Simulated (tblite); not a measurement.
Geometry relaxation, with input and output: C$_{3}$H$_{13}$BO$_{3}$Si$_{2}$ (part 1 of 2)

The run: geometry relaxation of C$_{3}$H$_{13}$BO$_{3}$Si$_{2}$. Method and program: GFN2-xTB geometry optimisation, gas phase (tblite 0.8.0).

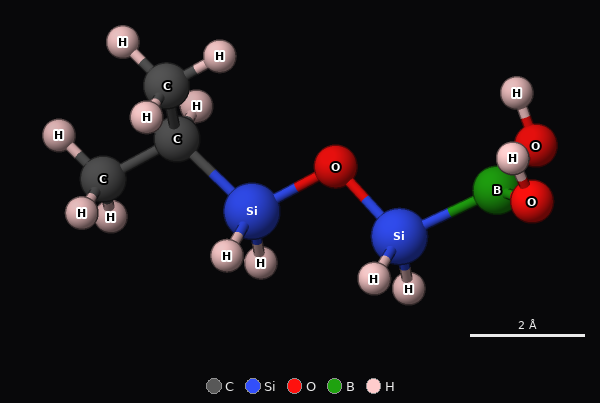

The starting structure (ball-and-stick view, seen at a tilt).

Summary

- outcome: converged
- total energy: −819.8989 eV
- hardware: 1 CPU thread, shared host
- wall time: 2.7 s
- peak memory: 0.23 GiB

Input file
```
{"job": {"xc": "GFN2-xTB", "basis": "xTB", "kind": "relax"}, "charge": 0, "multiplicity": 1}
C     -1.914300     1.708000     0.477800
C     -2.060100     0.373900    -0.254200
C     -3.371400    -0.313600     0.107200
Si    -0.615100    -0.747100     0.189500
O      0.856600    -0.001600    -0.265300
Si     2.106000    -1.076500     0.202100
B      3.822800    -0.305100    -0.294500
O      4.119700    -0.015400    -1.687900
O      4.827000    -0.033100     0.737300
H     -1.942100     1.566500     1.585300
H     -2.764200     2.379800     0.192100
H     -0.975700     2.205900     0.194400
H     -2.028100     0.550300    -1.330600
H     -3.440100    -0.515000     1.191900
H     -4.234500     0.350800    -0.186000
H     -3.479600    -1.267800    -0.436800
H     -0.626100    -0.985100     1.654800
H     -0.777100    -2.038700    -0.512900
H      1.960000    -2.367000    -0.473700
H      2.092500    -1.269400     1.669600
H      3.799500     0.917300    -1.821800
H      4.633700     0.902200     1.023900
```

The first line tells a small driver script what to run in tblite; the rest is the geometry in Å.

Launch command:
```bash
OMP_NUM_THREADS=1 python <driver script> task.json out
```

Output
```
step      E/eV     max force
  0    -817.65568    2.694
  1    -818.04425    1.854
  2    -818.22574    1.006
  3    -818.27955    0.723
  4    -818.35354    0.664
  5    -818.37962    0.583
  6    -818.45322    0.652
  7    -818.48707    0.553
  8    -818.52893    0.385
  9    -818.55277    0.379
 10    -818.58738    0.488
 11    -818.64619    0.767
 12    -818.71603    1.768
 13    -818.82667    1.084
 14    -819.03408    1.864
 15    -819.03914    2.950
 16    -819.33548    1.106
 17    -819.40408    0.759
 18    -819.46106    1.608
 19    -819.52260    0.806
 20    -819.54754    0.271
 21    -819.57030    0.429
 22    -819.59486    0.518
 23    -819.61314    0.385
 24    -819.62402    0.221
 25    -819.63281    0.266
 26    -819.64294    0.268
 27    -819.64978    0.218
 28    -819.65485    0.214
 29    -819.66087    0.256
 30    -819.67077    0.331
 31    -819.68414    0.389
 32    -819.69597    0.298
 33    -819.70343    0.150
 34    -819.70714    0.119
 35    -819.70989    0.141
 36    -819.71310    0.115
 37    -819.71582    0.111
 38    -819.71792    0.107
 39    -819.71964    0.090
 40    -819.72102    0.076
 41    -819.72220    0.074
 42    -819.72332    0.079
 43    -819.72459    0.098
 44    -819.72611    0.088
 45    -819.72782    0.079
 46    -819.72965    0.105
 47    -819.73165    0.138
 48    -819.73381    0.182
 49    -819.73599    0.160
 50    -819.73806    0.119
 51    -819.74001    0.104
 52    -819.74195    0.109
 53    -819.74398    0.128
 54    -819.74612    0.181
 55    -819.74856    0.151
 56    -819.75177    0.166
 57    -819.75576    0.164
 58    -819.76034    0.150
 59    -819.76449    0.172
 60    -819.76835    0.189
 61    -819.77143    0.163
 62    -819.77488    0.141
 63    -819.77834    0.139
 64    -819.78146    0.127
 65    -819.78418    0.104
 66    -819.78668    0.101
 67    -819.78875    0.094
 68    -819.79020    0.111
 69    -819.79173    0.112
 70    -819.79316    0.070
 71    -819.79566    0.097
 72    -819.79745    0.111
 73    -819.80100    0.135
 74    -819.80320    0.129
 75    -819.80536    0.143
 76    -819.80779    0.135
 77    -819.81085    0.135
 78    -819.81391    0.127
 79    -819.81672    0.131
 80    -819.81872    0.164
 81    -819.82076    0.138
 82    -819.82285    0.104
 83    -819.82637    0.144
 84    -819.82783    0.119
 85    -819.83191    0.158
 86    -819.83529    0.174
 87    -819.83855    0.190
 88    -819.84079    0.252
 89    -819.84424    0.165
 90    -819.84757    0.131
 91    -819.85259    0.229
 92    -819.85518    0.274
 93    -819.85887    0.197
 94    -819.86275    0.113
 95    -819.86625    0.120
 96    -819.86955    0.136
 97    -819.87451    0.109
 98    -819.87718    0.135
 99    -819.87842    0.133
100    -819.87945    0.134
101    -819.88082    0.096
102    -819.88190    0.054
103    -819.88306    0.062
104    -819.88402    0.065
105    -819.88476    0.056
106    -819.88528    0.060
107    -819.88574    0.053
108    -819.88617    0.049
109    -819.88661    0.055
110    -819.88707    0.051
111    -819.88756    0.053
112    -819.88808    0.056
113    -819.88865    0.047
114    -819.88922    0.044
115    -819.88971    0.048
116    -819.89012    0.039
117    -819.89012    0.039
118    -819.89028    0.034
119    -819.89066    0.046
120    -819.89091    0.041
121    -819.89109    0.031
122    -819.89125    0.032
123    -819.89140    0.035
124    -819.89155    0.032
125    -819.89167    0.026
126    -819.89176    0.026
127    -819.89185    0.022
128    -819.89195    0.024
129    -819.89205    0.022
130    -819.89215    0.020
131    -819.89223    0.021
132    -819.89231    0.020
133    -819.89238    0.020
134    -819.89245    0.017
135    -819.89252    0.017
136    -819.89261    0.020
137    -819.89272    0.028
138    -819.89285    0.031
139    -819.89296    0.022
140    -819.89304    0.019
141    -819.89310    0.022
142    -819.89317    0.024
143    -819.89325    0.025
144    -819.89334    0.025
145    -819.89342    0.022
146    -819.89349    0.022
147    -819.89355    0.017
148    -819.89360    0.015
149    -819.89365    0.017
150    -819.89370    0.020
151    -819.89376    0.024
152    -819.89383    0.021
153    -819.89390    0.019
154    -819.89397    0.017
155    -819.89404    0.022
156    -819.89411    0.023
157    -819.89418    0.018
158    -819.89423    0.016
159    -819.89427    0.016
160    -819.89432    0.018
161    -819.89437    0.016
162    -819.89440    0.013
163    -819.89443    0.013
164    -819.89446    0.013
165    -819.89449    0.016
166    -819.89453    0.015
167    -819.89458    0.015
168    -819.89462    0.018
169    -819.89468    0.020
170    -819.89477    0.028
171    -819.89490    0.031
172    -819.89506    0.033
173    -819.89522    0.038
174    -819.89538    0.036
175    -819.89556    0.034
176    -819.89574    0.032
177    -819.89588    0.022
178    -819.89598    0.018
179    -819.89606    0.020
180    -819.89614    0.023
181    -819.89624    0.023
182    -819.89634    0.025
183    -819.89644    0.026
184    -819.89655    0.027
185    -819.89667    0.026
186    -819.89675    0.020
187    -819.89681    0.016
188    -819.89685    0.017
189    -819.89690    0.016
190    -819.89698    0.016
191    -819.89703    0.020
192    -819.89711    0.025
193    -819.89718    0.020
194    -819.89725    0.016
195    -819.89730    0.015
196    -819.89734    0.017
197    -819.89740    0.022
198    -819.89748    0.024
199    -819.89757    0.023
200    -819.89763    0.018
201    -819.89768    0.018
202    -819.89773    0.019
203    -819.89780    0.025
204    -819.89787    0.024
205    -819.89792    0.021
206    -819.89797    0.021
207    -819.89801    0.018
208    -819.89806    0.023
209    -819.89811    0.016
210    -819.89814    0.010
211    -819.89816    0.010
212    -819.89818    0.013
213    -819.89822    0.017
214    -819.89825    0.013
215    -819.89827    0.010
216    -819.89828    0.010
217    -819.89830    0.011
218    -819.89832    0.014
219    -819.89835    0.012
220    -819.89837    0.011
221    -819.89839    0.010
222    -819.89840    0.010
223    -819.89842    0.011
224    -819.89843    0.009
225    -819.89845    0.007
226    -819.89846    0.008
227    -819.89847    0.007
228    -819.89848    0.008
229    -819.89849    0.007
230    -819.89850    0.006
231    -819.89851    0.005
232    -819.89852    0.005
233    -819.89853    0.006
234    -819.89854    0.007
235    -819.89855    0.007
236    -819.89856    0.007
237    -819.89857    0.007
238    -819.89858    0.007
239    -819.89859    0.009
240    -819.89861    0.010
241    -819.89862    0.009
242    -819.89863    0.006
243    -819.89864    0.008
244    -819.89866    0.010
245    -819.89868    0.016
246    -819.89870    0.015
247    -819.89872    0.009
248    -819.89874    0.009
249    -819.89875    0.011
250    -819.89877    0.015
251    -819.89878    0.013
252    -819.89879    0.005
253    -819.89880    0.005
254    -819.89881    0.009
255    -819.89882    0.010
256    -819.89883    0.008
257    -819.89884    0.006
258    -819.89885    0.005
259    -819.89885    0.007
260    -819.89886    0.009
261    -819.89887    0.009
262    -819.89888    0.008
263    -819.89889    0.008
264    -819.89890    0.007
265    -819.89891    0.006
266    -819.89892    0.005
267    -819.89892    0.005
268    -819.89892    0.005
269    -819.89893    0.003
```

Trajectory as extended XYZ (Å, eV, eV/Å), 12 frames, from step=0 to step=269
```
22
Properties=species:S:1:pos:R:3:forces:R:3 step=0 energy=-817.65568
C    -1.9143    1.7080    0.4778   -0.6310   0.5580   0.1390
C    -2.0601    0.3739   -0.2542    0.2690   0.0370   0.3240
C    -3.3714   -0.3136    0.1072   -0.7820   0.3130  -0.2440
Si   -0.6151   -0.7471    0.1895    0.7660   0.3060  -0.2050
O     0.8566   -0.0016   -0.2653   -0.4980  -2.3500   1.2200
Si    2.1060   -1.0765    0.2021    0.0390   0.9000  -0.2590
B     3.8228   -0.3051   -0.2945    1.6370   0.8600  -0.5560
O     4.1197   -0.0154   -1.6879   -0.7790   1.3620   2.0040
O     4.8270   -0.0331    0.7373   -1.8770   1.3560  -1.2880
H    -1.9421    1.5665    1.5853    0.0540   0.1110  -0.9090
H    -2.7642    2.3798    0.1921    0.6670  -0.4120   0.3240
H    -0.9757    2.2059    0.1944   -0.3640  -0.2070   0.1970
H    -2.0281    0.5503   -1.3306   -0.2190   0.1460  -0.0300
H    -3.4401   -0.5150    1.1919    0.0710   0.1310  -0.6250
H    -4.2345    0.3508   -0.1860    0.7390  -0.6840   0.3550
H    -3.4796   -1.2678   -0.4368    0.0530   0.4690   0.3160
H    -0.6261   -0.9851    1.6548    0.0900   0.0690  -0.3890
H    -0.7771   -2.0387   -0.5129    0.1420   0.2690   0.1360
H     1.9600   -2.3670   -0.4737   -0.3080  -0.0790   0.1240
H     2.0925   -1.2694    1.6696   -0.3190  -0.0870  -0.2180
H     3.7995    0.9173   -1.8218    0.6230  -1.5110  -0.1480
H     4.6337    0.9022    1.0239    0.6270  -1.5580  -0.2680
22
Properties=species:S:1:pos:R:3:forces:R:3 step=24 energy=-819.62402
C    -1.9309    1.7393    0.4577    0.0520   0.0920   0.0840
C    -2.0395    0.4002   -0.2614   -0.0690   0.0640   0.0270
C    -3.3774   -0.2463    0.0719   -0.0960  -0.0460   0.0090
Si   -0.7215   -0.8708    0.2425   -0.0290   0.0340  -0.0450
O     0.7851   -0.4003   -0.1349   -0.0040  -0.1070   0.0110
Si    2.2116   -1.1703    0.1641    0.0320   0.1090   0.0590
B     3.7415    0.0090   -0.2515    0.0350  -0.0420   0.1580
O     4.2453    0.6498   -1.3413   -0.1800  -0.1220   0.0420
O     4.4641    0.1653    0.8772    0.0910   0.0290   0.0990
H    -1.9602    1.6014    1.5340   -0.0120  -0.0640   0.1100
H    -2.7543    2.4026    0.1901   -0.0070  -0.0480  -0.0710
H    -1.0004    2.2408    0.2151    0.1140   0.0240  -0.0690
H    -2.0236    0.6031   -1.3356    0.0640  -0.0700  -0.0340
H    -3.4393   -0.4598    1.1349   -0.0200   0.0550   0.0740
H    -4.2122    0.3982   -0.1947   -0.0190   0.0400  -0.0340
H    -3.4864   -1.1911   -0.4487   -0.0580  -0.0480  -0.1090
H    -0.8234   -1.0901    1.6881    0.0500  -0.0190  -0.0250
H    -0.9640   -2.1192   -0.4842   -0.0060  -0.0410   0.0210
H     2.0703   -2.5281   -0.4127    0.0750   0.1600  -0.0650
H     2.2101   -1.4294    1.6154   -0.0300  -0.0450  -0.0580
H     3.7645    0.5775   -2.1592   -0.0960   0.0020  -0.1830
H     5.2301    0.7375    0.7955    0.1110   0.0420   0.0000
22
Properties=species:S:1:pos:R:3:forces:R:3 step=48 energy=-819.73381
C    -1.8669    1.6997    0.4577    0.0070  -0.0090   0.0050
C    -2.0441    0.3635   -0.2572    0.0390  -0.0180  -0.0080
C    -3.4350   -0.1936    0.0297    0.0040  -0.0040   0.0010
Si   -0.7593   -0.9328    0.2753    0.0270  -0.0460  -0.0100
O     0.7567   -0.4458   -0.0608   -0.0010  -0.0710   0.0550
Si    2.2296   -1.1101    0.2715   -0.0250   0.0810   0.0550
B     3.7353    0.0992   -0.1191    0.0350  -0.0320  -0.0060
O     4.0861    0.6148   -1.3284   -0.0540   0.0870  -0.1510
O     4.6308    0.3015    0.8705    0.0400   0.0280   0.0540
H    -1.9243    1.5587    1.5352   -0.0220   0.0230   0.0050
H    -2.6531    2.3948    0.1609    0.0530   0.0320   0.0110
H    -0.9001    2.1402    0.2255   -0.0110   0.0070  -0.0220
H    -1.9738    0.5382   -1.3352    0.0130   0.0410  -0.0130
H    -3.5482   -0.3904    1.0928   -0.0180  -0.0060   0.0120
H    -4.2115    0.5104   -0.2682    0.0230   0.0140  -0.0170
H    -3.5956   -1.1264   -0.5041   -0.0040  -0.0090  -0.0060
H    -0.8669   -1.1686    1.7171    0.0170   0.0070  -0.0020
H    -0.9919   -2.1833   -0.4487    0.0050  -0.0380  -0.0190
H     2.2895   -2.3374   -0.5508   -0.0510  -0.0420  -0.0270
H     2.1296   -1.6171    1.6464    0.0420   0.0120   0.0040
H     3.4933    0.4917   -2.0689   -0.0040  -0.0060   0.0790
H     5.4092    0.8121    0.6212   -0.1150  -0.0500   0.0010
22
Properties=species:S:1:pos:R:3:forces:R:3 step=73 energy=-819.80100
C    -1.6135    1.6211    0.4495    0.0230  -0.0260   0.0090
C    -1.9045    0.2933   -0.2485   -0.0130   0.0420  -0.0370
C    -3.3834   -0.0583   -0.1121    0.0220   0.0070   0.0060
Si   -0.8195   -1.1257    0.4181   -0.0100   0.0530  -0.0680
O     0.7262   -0.6409    0.3385    0.0370  -0.0010  -0.0480
Si    2.2639   -1.2160    0.4162    0.0330   0.0090   0.0540
B     3.5438    0.1778   -0.1456   -0.0140  -0.0020   0.0060
O     3.5464    0.8681   -1.3228   -0.1350   0.0000  -0.0080
O     4.5871    0.4066    0.6803   -0.0010  -0.0180  -0.0240
H    -1.8352    1.5315    1.5117   -0.0090   0.0710  -0.0150
H    -2.2155    2.4333    0.0358    0.0110  -0.0950   0.0220
H    -0.5639    1.8855    0.3426    0.0050   0.0000   0.0080
H    -1.6959    0.4134   -1.3173    0.0110   0.0790  -0.0210
H    -3.6353   -0.2049    0.9359   -0.0420  -0.0300  -0.0240
H    -4.0182    0.7371   -0.5053    0.0600  -0.0120   0.0100
H    -3.6112   -0.9732   -0.6547   -0.0040  -0.0040   0.0500
H    -1.1319   -1.4434    1.8074   -0.0020  -0.0110   0.0740
H    -0.9700   -2.3011   -0.4378   -0.0290  -0.0740  -0.0080
H     2.2495   -2.4084   -0.4584    0.0190  -0.0290  -0.0010
H     2.4436   -1.7559    1.7716   -0.0430   0.0110  -0.0150
H     2.8000    0.7296   -1.9066    0.0930   0.0180   0.0510
H     5.2269    1.0500    0.3639   -0.0100   0.0110  -0.0210
```

Hardware used: one thread of Arm Neoverse V1. The machine was shared with other jobs.
